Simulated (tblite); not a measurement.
**Si₃PH₉: geometry relaxation (part 1 of 2)**

- system: Si₃PH₉, SMILES [SiH3][SiH2]P[SiH3]
- method: GFN2-xTB geometry optimisation, gas phase (tblite 0.8.0)

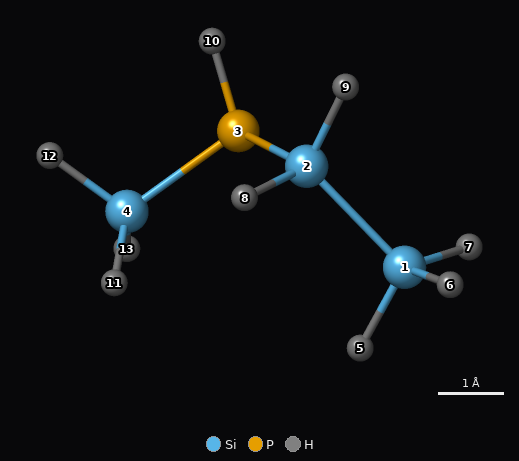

The structure as given in the input (ball-and-stick view, seen at a tilt; atoms are numbered from 1 in the order of the input). Bond lengths as drawn: H–P 1.45 Å, H–Si 1.45 to 1.49 Å, P–Si 2.18 to 2.20 Å and Si–Si 2.20 Å.

Input file
```
{"job": {"kind": "relax", "xc": "GFN2-xTB", "basis": "xTB"}, "charge": 0, "multiplicity": 1}
Si    -2.402100     0.423300    -0.637500
Si    -0.816700    -1.036700    -0.194600
P      1.147100    -0.523100    -1.034900
Si     2.353000     0.790400     0.222400
H     -2.065000     1.696400     0.041400
H     -3.697500    -0.015200    -0.097800
H     -2.569900     0.694200    -2.081200
H     -0.730900    -1.157500     1.292000
H     -1.184500    -2.380000    -0.695300
H      1.914300    -1.713800    -1.359000
H      1.673900     1.241700     1.438400
H      3.526900    -0.001700     0.667300
H      2.847000     1.982400    -0.440200
```

The first line tells a small driver script what to run in tblite; the rest is the geometry in Å.

Run on 1 CPU thread, shared host.

Launch command:
```bash
OMP_NUM_THREADS=1 python <driver script> task.json out
```

What the program printed
```
step      E/eV     max force
  0    -333.72967    2.390
  1    -333.91407    1.198
  2    -333.99809    0.857
  3    -334.03856    0.873
  4    -334.11703    0.695
  5    -334.15116    0.608
  6    -334.17813    0.420
  7    -334.20062    0.420
  8    -334.21750    0.415
  9    -334.23849    0.382
 10    -334.24723    0.184
 11    -334.25168    0.175
 12    -334.25806    0.253
 13    -334.26597    0.301
 14    -334.27130    0.172
 15    -334.27336    0.094
 16    -334.27436    0.078
 17    -334.27531    0.116
 18    -334.27689    0.144
 19    -334.27877    0.166
 20    -334.28037    0.130
 21    -334.28136    0.076
 22    -334.28197    0.079
 23    -334.28241    0.064
 24    -334.28279    0.068
 25    -334.28320    0.065
 26    -334.28376    0.074
 27    -334.28443    0.093
 28    -334.28502    0.081
 29    -334.28537    0.046
 30    -334.28558    0.039
 31    -334.28579    0.040
 32    -334.28608    0.055
 33    -334.28651    0.078
 34    -334.28709    0.084
 35    -334.28770    0.064
 36    -334.28809    0.040
 37    -334.28824    0.030
 38    -334.28832    0.025
 39    -334.28842    0.035
 40    -334.28862    0.059
 41    -334.28891    0.069
 42    -334.28918    0.046
 43    -334.28931    0.023
 44    -334.28937    0.020
 45    -334.28943    0.036
 46    -334.28955    0.053
 47    -334.28972    0.055
 48    -334.28991    0.038
 49    -334.29004    0.027
 50    -334.29011    0.027
 51    -334.29021    0.046
 52    -334.29038    0.064
 53    -334.29068    0.069
 54    -334.29106    0.052
 55    -334.29135    0.038
 56    -334.29151    0.027
 57    -334.29163    0.041
 58    -334.29182    0.047
 59    -334.29216    0.070
 60    -334.29272    0.092
 61    -334.29339    0.086
 62    -334.29393    0.057
 63    -334.29430    0.063
 64    -334.29462    0.064
 65    -334.29515    0.087
 66    -334.29622    0.135
 67    -334.29801    0.174
 68    -334.29982    0.155
 69    -334.30032    0.162
 70    -334.30224    0.056
 71    -334.30263    0.054
 72    -334.30345    0.063
 73    -334.30440    0.085
 74    -334.30633    0.109
 75    -334.30876    0.129
 76    -334.31067    0.100
 77    -334.31049    0.201
 78    -334.31242    0.068
 79    -334.31291    0.054
 80    -334.31386    0.062
 81    -334.31435    0.081
 82    -334.31485    0.058
 83    -334.31508    0.033
 84    -334.31535    0.042
 85    -334.31571    0.051
 86    -334.31622    0.065
 87    -334.31682    0.070
 88    -334.31742    0.074
 89    -334.31788    0.041
 90    -334.31809    0.045
 91    -334.31831    0.049
 92    -334.31849    0.041
 93    -334.31888    0.045
 94    -334.31918    0.049
 95    -334.31996    0.065
 96    -334.32058    0.060
 97    -334.32111    0.048
 98    -334.32147    0.054
 99    -334.32183    0.045
100    -334.32229    0.058
101    -334.32294    0.076
102    -334.32364    0.062
103    -334.32423    0.051
104    -334.32458    0.034
105    -334.32475    0.024
106    -334.32486    0.031
107    -334.32493    0.022
108    -334.32499    0.021
109    -334.32503    0.016
110    -334.32508    0.017
111    -334.32514    0.017
112    -334.32521    0.014
113    -334.32526    0.013
114    -334.32530    0.014
115    -334.32534    0.015
116    -334.32536    0.016
117    -334.32539    0.015
118    -334.32543    0.019
119    -334.32549    0.029
120    -334.32561    0.036
121    -334.32574    0.035
122    -334.32585    0.024
123    -334.32591    0.017
124    -334.32595    0.018
125    -334.32601    0.020
126    -334.32611    0.032
127    -334.32627    0.045
128    -334.32650    0.057
129    -334.32679    0.062
130    -334.32715    0.064
131    -334.32760    0.063
132    -334.32814    0.061
133    -334.32869    0.069
134    -334.32912    0.058
135    -334.32944    0.044
136    -334.32967    0.056
137    -334.32960    0.090
138    -334.33021    0.055
139    -334.33042    0.034
140    -334.33086    0.049
141    -334.33104    0.040
142    -334.33120    0.026
143    -334.33128    0.018
144    -334.33132    0.014
145    -334.33136    0.017
146    -334.33140    0.020
147    -334.33144    0.014
148    -334.33147    0.013
149    -334.33149    0.009
```

Trajectory as extended XYZ (Å, eV, eV/Å), 36 of the 150 frames kept, from step=0 to step=149
```
13
Properties=species:S:1:pos:R:3:forces:R:3 step=0 energy=-333.72967
Si   -2.4021    0.4233   -0.6375   -1.1990   1.5980  -0.5200
Si   -0.8167   -1.0367   -0.1946    0.9610  -1.9030   1.0800
P     1.1471   -0.5231   -1.0349    0.4280  -0.5450  -1.6830
Si    2.3530    0.7904    0.2224    0.8940  -0.3880   0.9840
H    -2.0650    1.6964    0.0414   -0.1960  -0.0990  -0.1820
H    -3.6975   -0.0152   -0.0978    0.0930   0.0620  -0.0920
H    -2.5699    0.6942   -2.0812   -0.0680   0.0290   0.2710
H    -0.7309   -1.1575    1.2920    0.0640  -0.1250  -0.2540
H    -1.1845   -2.3800   -0.6953    0.2270   0.1320   0.0780
H     1.9143   -1.7138   -1.3590   -0.7230   1.0160   0.8300
H     1.6739    1.2417    1.4384   -0.2020  -0.0670  -0.0530
H     3.5269   -0.0017    0.6673   -0.1940   0.1890  -0.1020
H     2.8470    1.9824   -0.4402   -0.0850   0.1020  -0.3580
13
Properties=species:S:1:pos:R:3:forces:R:3 step=4 energy=-334.11703
Si   -2.4251    0.4779   -0.6521    0.3760  -0.4710   0.1450
Si   -0.7696   -1.1127   -0.1482   -0.0960   0.5500  -0.4140
P     1.1526   -0.4813   -1.1841   -0.2860   0.5500   0.2250
Si    2.3947    0.7581    0.2623   -0.3310  -0.0160  -0.3820
H    -2.0892    1.7218    0.0305   -0.0950   0.1920  -0.0330
H    -3.7006   -0.0036   -0.1084    0.0190   0.1020  -0.0730
H    -2.5878    0.7109   -2.0825   -0.0680   0.0960  -0.0130
H    -0.7068   -1.1882    1.3107    0.2330  -0.1990   0.1270
H    -1.1590   -2.4110   -0.6946    0.1750  -0.1530   0.0580
H     1.8649   -1.6512   -1.2529    0.0370  -0.1050   0.3490
H     1.6431    1.2268    1.4355   -0.0360  -0.1750  -0.1030
H     3.5528   -0.0109    0.6764    0.1580  -0.1230   0.0870
H     2.8256    1.9639   -0.4715   -0.0880  -0.2490   0.0260
13
Properties=species:S:1:pos:R:3:forces:R:3 step=9 energy=-334.23849
Si   -2.3896    0.4604   -0.6424   -0.2390   0.2930  -0.0540
Si   -0.7572   -1.0791   -0.1724    0.0420  -0.2340   0.2240
P     1.1177   -0.4076   -1.2085   -0.0300  -0.1550  -0.0750
Si    2.3748    0.7222    0.2348    0.1300   0.1150   0.1450
H    -2.1279    1.7534    0.0028    0.0010  -0.0050  -0.0330
H    -3.6895    0.0243   -0.1315   -0.0130  -0.0400   0.0290
H    -2.6057    0.7366   -2.0636    0.0430   0.0010  -0.0110
H    -0.6328   -1.2475    1.2977    0.1520  -0.0110  -0.1900
H    -1.0872   -2.4294   -0.6711    0.1610   0.1180   0.0050
H     1.8138   -1.5912   -1.1191   -0.0560  -0.0230   0.0590
H     1.6194    1.1699    1.4041   -0.0810  -0.0820   0.0470
H     3.5580   -0.0238    0.6833   -0.1510  -0.0260  -0.0720
H     2.8018    1.9123   -0.4930    0.0410   0.0480  -0.0760
13
Properties=species:S:1:pos:R:3:forces:R:3 step=13 energy=-334.26597
Si   -2.4079    0.4873   -0.6436    0.0780  -0.1350   0.0230
Si   -0.7602   -1.0783   -0.1604   -0.0880   0.2360  -0.1640
P     1.1044   -0.4083   -1.2139    0.0970   0.0390   0.0810
Si    2.3735    0.7341    0.2364   -0.1590  -0.0430  -0.0920
H    -2.1390    1.7753   -0.0085    0.0080   0.0960   0.0340
H    -3.6949    0.0241   -0.1305   -0.0620  -0.0130   0.0340
H    -2.6026    0.7474   -2.0679    0.0190   0.0070  -0.0520
H    -0.5679   -1.2726    1.2751    0.1140  -0.0030   0.2040
H    -1.0294   -2.4232   -0.6678    0.0140  -0.0930  -0.0870
H     1.7882   -1.5853   -1.0627    0.0070  -0.1140   0.0060
H     1.5928    1.1332    1.4071   -0.0250   0.0030   0.0320
H     3.5338   -0.0406    0.6727   -0.0300  -0.0460  -0.0240
H     2.8048    1.9074   -0.5149    0.0280   0.0670   0.0040
13
Properties=species:S:1:pos:R:3:forces:R:3 step=17 energy=-334.27531
Si   -2.4135    0.4908   -0.6422   -0.0130   0.0270   0.0140
Si   -0.7664   -1.0638   -0.1632    0.0820  -0.0640   0.0520
P     1.1111   -0.4136   -1.2078   -0.0060  -0.0560  -0.0790
Si    2.3597    0.7392    0.2313    0.0100   0.0210   0.0160
H    -2.1416    1.7884   -0.0098   -0.0270  -0.0270  -0.0180
H    -3.7025    0.0220   -0.1254    0.0180   0.0230  -0.0070
H    -2.5970    0.7499   -2.0731    0.0100  -0.0120   0.0340
H    -0.5329   -1.2762    1.2794    0.0220   0.0450  -0.0430
H    -1.0076   -2.4220   -0.6772   -0.0030   0.0630  -0.0210
H     1.7810   -1.6010   -1.0478   -0.0180  -0.0250   0.0240
H     1.5816    1.1226    1.4119   -0.0030   0.0240  -0.0160
H     3.5146   -0.0501    0.6627   -0.0380  -0.0060  -0.0220
H     2.8091    1.9143   -0.5179   -0.0350  -0.0150   0.0660
13
Properties=species:S:1:pos:R:3:forces:R:3 step=21 energy=-334.28136
Si   -2.4105    0.4898   -0.6341    0.0390  -0.0240   0.0130
Si   -0.7466   -1.0587   -0.1587   -0.0170   0.0430  -0.0360
P     1.1235   -0.4305   -1.2296   -0.0470  -0.0320  -0.0130
Si    2.3401    0.7370    0.2263   -0.0030  -0.0150  -0.0120
H    -2.1547    1.7937   -0.0153    0.0030   0.0150   0.0230
H    -3.7041    0.0304   -0.1235    0.0160  -0.0080   0.0050
H    -2.5892    0.7473   -2.0644    0.0070  -0.0210  -0.0010
H    -0.4936   -1.2621    1.2808    0.0100   0.0130  -0.0440
H    -0.9948   -2.4050   -0.6965   -0.0200   0.0230   0.0270
H     1.7688   -1.6254   -1.0247    0.0300  -0.0030   0.0110
H     1.5715    1.1255    1.4087   -0.0510   0.0040   0.0120
H     3.4863   -0.0608    0.6469    0.0500  -0.0490   0.0290
H     2.7989    1.9193   -0.4950   -0.0200   0.0520  -0.0130
13
Properties=species:S:1:pos:R:3:forces:R:3 step=26 energy=-334.28376
Si   -2.4040    0.4904   -0.6293   -0.0440   0.0590  -0.0060
Si   -0.7442   -1.0491   -0.1655    0.0450  -0.0430   0.0150
P     1.1269   -0.4414   -1.2390    0.0390  -0.0010  -0.0030
Si    2.3358    0.7316    0.2233    0.0230   0.0400   0.0160
H    -2.1571    1.7962   -0.0101    0.0080   0.0090   0.0120
H    -3.6976    0.0297   -0.1209    0.0110  -0.0160   0.0120
H    -2.5837    0.7387   -2.0603    0.0040  -0.0010  -0.0170
H    -0.4804   -1.2513    1.2708    0.0050   0.0100  -0.0160
H    -1.0021   -2.3949   -0.6954   -0.0260  -0.0050   0.0140
H     1.7740   -1.6342   -1.0176    0.0010   0.0110   0.0030
H     1.5577    1.1260    1.4038   -0.0030  -0.0400  -0.0450
H     3.4838   -0.0716    0.6479   -0.0310   0.0260  -0.0020
H     2.7865    1.9303   -0.4868   -0.0320  -0.0490   0.0190
13
Properties=species:S:1:pos:R:3:forces:R:3 step=30 energy=-334.28558
Si   -2.4032    0.5011   -0.6262    0.0290  -0.0240  -0.0020
Si   -0.7370   -1.0425   -0.1728    0.0120   0.0050  -0.0070
P     1.1398   -0.4479   -1.2486   -0.0100  -0.0140  -0.0010
Si    2.3334    0.7292    0.2218   -0.0270  -0.0130  -0.0100
H    -2.1584    1.8048   -0.0022   -0.0020   0.0100  -0.0060
H    -3.6897    0.0250   -0.1149    0.0040  -0.0010   0.0110
H    -2.5781    0.7315   -2.0609   -0.0100   0.0290  -0.0030
H    -0.4608   -1.2416    1.2602    0.0030   0.0060   0.0090
H    -1.0120   -2.3896   -0.6909   -0.0110  -0.0010   0.0040
H     1.7788   -1.6397   -1.0048    0.0130  -0.0080  -0.0080
H     1.5393    1.1141    1.3905   -0.0230  -0.0250   0.0200
H     3.4751   -0.0775    0.6492    0.0070   0.0290   0.0110
H     2.7684    1.9336   -0.4794    0.0150   0.0070  -0.0170
13
Properties=species:S:1:pos:R:3:forces:R:3 step=34 energy=-334.28709
Si   -2.3938    0.5033   -0.6254   -0.0250   0.0360  -0.0060
Si   -0.7248   -1.0401   -0.1787   -0.0810   0.0000   0.0220
P     1.1478   -0.4603   -1.2583    0.0320   0.0010  -0.0370
Si    2.3222    0.7265    0.2183    0.0100   0.0130   0.0110
H    -2.1595    1.8125    0.0003   -0.0020  -0.0550  -0.0350
H    -3.6787    0.0209   -0.1059    0.0570   0.0170  -0.0180
H    -2.5783    0.7393   -2.0615   -0.0020   0.0140   0.0590
H    -0.4478   -1.2297    1.2553    0.0070  -0.0020   0.0120
H    -1.0278   -2.3861   -0.6847    0.0150  -0.0020   0.0010
H     1.7896   -1.6473   -1.0015    0.0130  -0.0220  -0.0080
H     1.5163    1.0923    1.3865   -0.0100  -0.0100  -0.0040
H     3.4714   -0.0654    0.6556   -0.0020   0.0220   0.0020
H     2.7591    1.9345   -0.4789   -0.0120  -0.0120   0.0030
13
Properties=species:S:1:pos:R:3:forces:R:3 step=38 energy=-334.28832
Si   -2.3881    0.5082   -0.6253    0.0060  -0.0030   0.0010
Si   -0.7232   -1.0372   -0.1817    0.0090  -0.0010  -0.0010
P     1.1565   -0.4717   -1.2683   -0.0080  -0.0100   0.0110
Si    2.3134    0.7253    0.2163   -0.0010  -0.0120  -0.0020
H    -2.1597    1.8142   -0.0015    0.0190   0.0150   0.0040
H    -3.6639    0.0192   -0.1002   -0.0100  -0.0020   0.0010
H    -2.5792    0.7484   -2.0561   -0.0080   0.0150  -0.0080
H    -0.4358   -1.2206    1.2518   -0.0040  -0.0030   0.0010
H    -1.0377   -2.3834   -0.6792    0.0180  -0.0080  -0.0010
H     1.7999   -1.6563   -0.9999   -0.0040  -0.0090  -0.0050
H     1.4957    1.0726    1.3822   -0.0040   0.0090  -0.0120
H     3.4681   -0.0524    0.6613    0.0110   0.0030   0.0050
H     2.7495    1.9342   -0.4784   -0.0240   0.0060   0.0060
13
Properties=species:S:1:pos:R:3:forces:R:3 step=43 energy=-334.28931
Si   -2.3821    0.5147   -0.6252    0.0110  -0.0020  -0.0020
Si   -0.7201   -1.0380   -0.1829    0.0040  -0.0030  -0.0130
P     1.1616   -0.4880   -1.2722    0.0180   0.0060   0.0040
Si    2.3069    0.7177    0.2143   -0.0080  -0.0020  -0.0050
H    -2.1456    1.8213   -0.0024    0.0080  -0.0130   0.0080
H    -3.6547    0.0183   -0.0966    0.0020   0.0170   0.0010
H    -2.5860    0.7682   -2.0529    0.0050  -0.0040   0.0030
H    -0.4287   -1.2161    1.2508   -0.0110  -0.0030   0.0010
H    -1.0306   -2.3871   -0.6752    0.0010  -0.0050   0.0020
H     1.8055   -1.6723   -1.0021   -0.0130  -0.0030   0.0060
H     1.4746    1.0625    1.3696   -0.0060  -0.0020   0.0160
H     3.4729   -0.0377    0.6692   -0.0060   0.0000  -0.0050
H     2.7218    1.9368   -0.4734   -0.0050   0.0140  -0.0170
13
Properties=species:S:1:pos:R:3:forces:R:3 step=47 energy=-334.28972
Si   -2.3766    0.5149   -0.6253   -0.0100  -0.0020   0.0020
Si   -0.7163   -1.0394   -0.1870   -0.0010  -0.0040   0.0140
P     1.1677   -0.4911   -1.2738   -0.0310  -0.0120  -0.0170
Si    2.3030    0.7180    0.2136    0.0120   0.0490   0.0230
H    -2.1386    1.8188    0.0010    0.0160  -0.0010   0.0090
H    -3.6513    0.0246   -0.0953    0.0080   0.0080   0.0010
H    -2.5857    0.7712   -2.0512    0.0080  -0.0010  -0.0060
H    -0.4313   -1.2150    1.2497   -0.0070   0.0000  -0.0220
H    -1.0289   -2.3897   -0.6742    0.0040  -0.0050  -0.0040
H     1.8028   -1.6785   -1.0000    0.0110  -0.0060   0.0120
H     1.4680    1.0596    1.3706    0.0150  -0.0090  -0.0140
H     3.4714   -0.0341    0.6690   -0.0090   0.0080  -0.0070
H     2.7115    1.9411   -0.4762   -0.0150  -0.0250   0.0100
13
Properties=species:S:1:pos:R:3:forces:R:3 step=51 energy=-334.29021
Si   -2.3699    0.5179   -0.6260    0.0020   0.0050  -0.0010
Si   -0.7144   -1.0426   -0.1914   -0.0150  -0.0080  -0.0080
P     1.1715   -0.5002   -1.2754    0.0020  -0.0020   0.0060
Si    2.2975    0.7213    0.2143   -0.0220  -0.0330  -0.0240
H    -2.1211    1.8174    0.0063    0.0130  -0.0030   0.0020
H    -3.6442    0.0334   -0.0923   -0.0060   0.0010   0.0070
H    -2.5860    0.7816   -2.0497    0.0140  -0.0030  -0.0020
H    -0.4344   -1.2151    1.2450    0.0030   0.0000   0.0100
H    -1.0217   -2.3963   -0.6718   -0.0090  -0.0030  -0.0130
H     1.8025   -1.6894   -0.9956    0.0120   0.0180   0.0150
H     1.4561    1.0508    1.3677    0.0020   0.0060   0.0140
H     3.4702   -0.0227    0.6699    0.0020   0.0100  -0.0060
H     2.6894    1.9444   -0.4801    0.0030   0.0130  -0.0020
13
Properties=species:S:1:pos:R:3:forces:R:3 step=55 energy=-334.29135
Si   -2.3549    0.5241   -0.6265   -0.0060   0.0100   0.0100
Si   -0.7178   -1.0558   -0.2034    0.0070  -0.0140   0.0050
P     1.1739   -0.5237   -1.2812    0.0300  -0.0170   0.0150
Si    2.2734    0.7220    0.2063    0.0000  -0.0030  -0.0050
H    -2.0725    1.8094    0.0228   -0.0010  -0.0030  -0.0260
H    -3.6312    0.0575   -0.0804   -0.0020   0.0060  -0.0120
H    -2.5717    0.7966   -2.0489    0.0070   0.0060   0.0200
H    -0.4436   -1.2130    1.2356    0.0080  -0.0200   0.0130
H    -1.0176   -2.4124   -0.6780   -0.0250  -0.0070  -0.0100
H     1.8136   -1.7025   -0.9724   -0.0110   0.0290   0.0040
H     1.4388    1.0354    1.3688   -0.0190   0.0070   0.0100
H     3.4637    0.0094    0.6639    0.0160  -0.0120  -0.0140
H     2.6414    1.9536   -0.4855   -0.0050   0.0190  -0.0100
13
Properties=species:S:1:pos:R:3:forces:R:3 step=60 energy=-334.29272
Si   -2.3385    0.5289   -0.6205    0.0360  -0.0280  -0.0010
Si   -0.7176   -1.0761   -0.2111   -0.0130   0.0060   0.0010
P     1.1804   -0.5457   -1.2819   -0.0430   0.0560   0.0210
Si    2.2526    0.7279    0.2011    0.0140   0.0120   0.0110
H    -2.0248    1.8070    0.0248   -0.0020   0.0220   0.0060
H    -3.6237    0.0881   -0.0766   -0.0070  -0.0020   0.0030
H    -2.5528    0.8163   -2.0387    0.0010  -0.0010  -0.0160
H    -0.4423   -1.2303    1.2297    0.0000  -0.0340  -0.0140
H    -1.0209   -2.4322   -0.6915   -0.0190   0.0310   0.0080
H     1.8197   -1.7067   -0.9327    0.0460  -0.0790   0.0080
H     1.4144    1.0219    1.3695    0.0190  -0.0030  -0.0230
H     3.4621    0.0334    0.6447   -0.0240   0.0270  -0.0170
H     2.5870    1.9680   -0.4958   -0.0080  -0.0050   0.0130
13
Properties=species:S:1:pos:R:3:forces:R:3 step=64 energy=-334.29462
Si   -2.3071    0.5337   -0.6134   -0.0090   0.0350  -0.0170
Si   -0.7226   -1.1071   -0.2232    0.0120   0.0160   0.0180
P     1.1886   -0.5838   -1.2709    0.0190  -0.0370  -0.0170
Si    2.2217    0.7404    0.1940   -0.0140  -0.0090  -0.0170
H    -1.9447    1.8006    0.0318   -0.0190   0.0010   0.0140
H    -3.6054    0.1308   -0.0665    0.0280   0.0060  -0.0020
H    -2.5234    0.8477   -2.0260    0.0000  -0.0190  -0.0190
H    -0.4541   -1.2564    1.2178   -0.0010  -0.0620   0.0160
H    -1.0463   -2.4555   -0.7075   -0.0080   0.0180   0.0020
H     1.8493   -1.7302   -0.8921   -0.0300   0.0140  -0.0050
H     1.3809    1.0000    1.3658    0.0100   0.0100   0.0190
H     3.4587    0.0888    0.6171    0.0180   0.0160   0.0100
H     2.4998    1.9913   -0.5058   -0.0070   0.0120  -0.0020
13
Properties=species:S:1:pos:R:3:forces:R:3 step=68 energy=-334.29982
Si   -2.2429    0.5549   -0.6103   -0.0170  -0.0210   0.0200
Si   -0.7306   -1.1583   -0.2246   -0.0050   0.0140   0.0440
P     1.2032   -0.6551   -1.2432   -0.0140  -0.1380  -0.0690
Si    2.1617    0.7677    0.1701    0.0340   0.0730   0.0760
H    -1.8120    1.7893    0.0498    0.0000   0.0610   0.0070
H    -3.5601    0.2285   -0.0580    0.0260  -0.0210   0.0000
H    -2.4581    0.8822   -2.0207    0.0250  -0.0160  -0.0060
H    -0.4856   -1.3944    1.2114   -0.0020   0.0100  -0.0200
H    -1.1123   -2.4759   -0.7462    0.0140  -0.0030  -0.0490
H     1.8849   -1.7734   -0.8050   -0.0780   0.0980  -0.0010
H     1.3546    0.9816    1.3770    0.0120  -0.0070  -0.0100
H     3.4569    0.2113    0.5478    0.0490   0.0050   0.0240
H     2.3360    2.0420   -0.5269   -0.0450  -0.0540  -0.0150
```

Cost: the GFN2-xTB geometry optimisation behind this (13 atoms in its input) took 0.85 s of wall time on one thread of Arm Neoverse V2, with a peak memory of 0.18 GiB. The machine was shared, so the time is rough.
